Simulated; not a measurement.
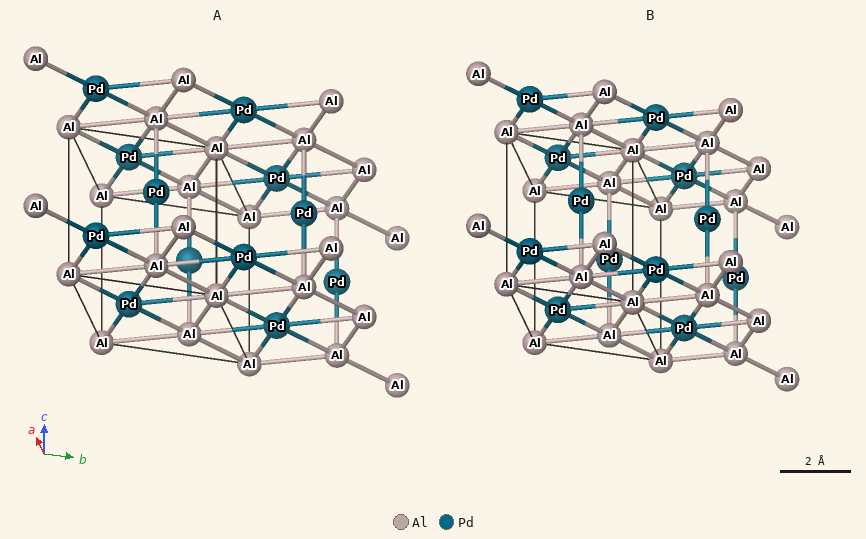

Two geometries of crystalline AlPd (a generated structure, set up in P-6m2) (coarse preliminary run), drawn at one scale. One is the start of a relaxation, the other its converged end. Style: ball-and-stick. Shown: the cell of the calculation, repeated 2 × 2 × 1 with one cell outlined, from a free direction.

The calculation used DFT PBE, scalar-relativistic, plane waves, PAW. Settings: plane-wave cutoff 420 eV; k-point mesh 6 × 6 × 4; occupations gaussian; smearing width 0.1 eV; no spin polarisation; cell and atoms relaxed; force threshold 0.04 eV/Å; at most 70 steps.

Which geometry has the lower energy?

Structure A is the relaxed one. No atom moves by more than 0.005 Å relative to the cell. The drawn cell changes as follows: a = b 3.792 → 4.441 Å (+17.1 %), c 4.880 → 4.721 Å (−3.3 %); the volume changes by +32.7 %. Among the contacts that change: Al–Al 2.190 → 2.564 Å, Al–Pd 2.190 → 2.564 Å, Al–Pd 2.440 → 2.360 Å. The space group stays P-6m2 (No. 187). After 7 accepted moves (9 points after the start) the energy has fallen by 4.753 eV per cell of the calculation. All forces vanish by symmetry, so only the cell relaxes. Pressure: 61.04 GPa at the start and 0.01 GPa at the end. The SCF was repeated twice at an unchanged geometry on a basis and grid sized afresh for the cell, which shifted the energy by 0.100 eV per cell of the calculation at most.

Time and hardware: the PBE cell relaxation behind this (4 atoms in its input) took 18 s (wall time) on one thread of Intel Xeon 6975P-C (Granite Rapids), with a peak memory of 0.43 GiB. Command: `dft run input.yaml --threads 1 --pin off --max-ram 2560MiB --backend cpu --events-out ev --progress --plain --runs-dir out`. The host was shared, and the program was a development build.
